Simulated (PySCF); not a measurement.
## SiSe (charge +1): single-point calculation

System: SiSe, charge +1, multiplicity 2.
Method: RPA (PBE)/aug-cc-pVTZ, UKS (PySCF 2.14.0).

The geometry is that of the parent species in another charge or spin state. The geometry comes from this level: PBE0-D4/def2-TZVP.

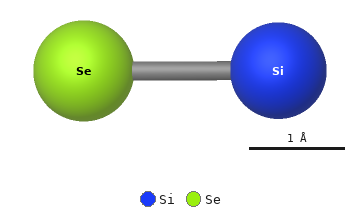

Fig. 1: The input geometry (ball-and-stick view, seen on its broad side). Bond lengths as drawn: Se–Si 2.06 Å.

**Summary**

```json
{"quantity": "outcome", "value": "converged"}
{"quantity": "total energy", "value": "−2688.956129 hartree"}
{"quantity": "SCF energy", "value": "−2690.242609 hartree"}
{"quantity": "correlation energy", "value": "−0.482284 hartree"}
{"quantity": "basis functions", "value": "109"}
{"quantity": "⟨S²⟩", "value": "0.756"}
{"quantity": "hardware", "value": "1 thread of Arm Neoverse V2, 24 GiB of memory available, shared host"}
{"quantity": "wall time", "value": "20 s"}
{"quantity": "peak memory", "value": "0.55 GiB"}
```

**Remarks**

Also noted for this run: dipole of an ion depends on the origin.

**The input (run.py)**
```python
from pyscf import gto, dft
from pyscf.gw.urpa import URPA

system = gto.M(
    atom='''
Si     0.000000     0.000000     0.059413
Se     0.000000     0.000000     3.955367
''',
    verbose=3,
    max_memory=1860,
    spin=1,
    charge=1,
    basis='aug-cc-pvtz',
    unit='bohr',
)

calc0 = dft.UKS(system)
calc0.xc = 'pbe'
calc0.conv_tol = 1e-10
calc0.grids.level = 5
calc0.kernel()
if not calc0.converged:
    calc0 = calc0.newton().run(calc0.mo_coeff, calc0.mo_occ)

rpa = URPA(calc0, frozen=14)
rpa.kernel()
e_exx = calc0.to_hf().energy_tot(calc0.make_rdm1())
e_final = e_exx + rpa.e_corr
print('Final energy', e_final)
```

Launch command:
```bash
OMP_NUM_THREADS=1 python run.py
```

**Log**
```
WARN: HOMO -0.259345942821057 >= LUMO -0.259345942821056

WARN: HOMO -0.510191674145816 >= LUMO -0.509231855072415

converged SCF energy = -2690.24260882101  <S^2> = 0.75616215  2S+1 = 2.0061527
E(URPA) = -2691.38860837114  E_corr = -0.482284018087512  E_hf = -2690.90632435306
Final energy -2688.956129489568
```
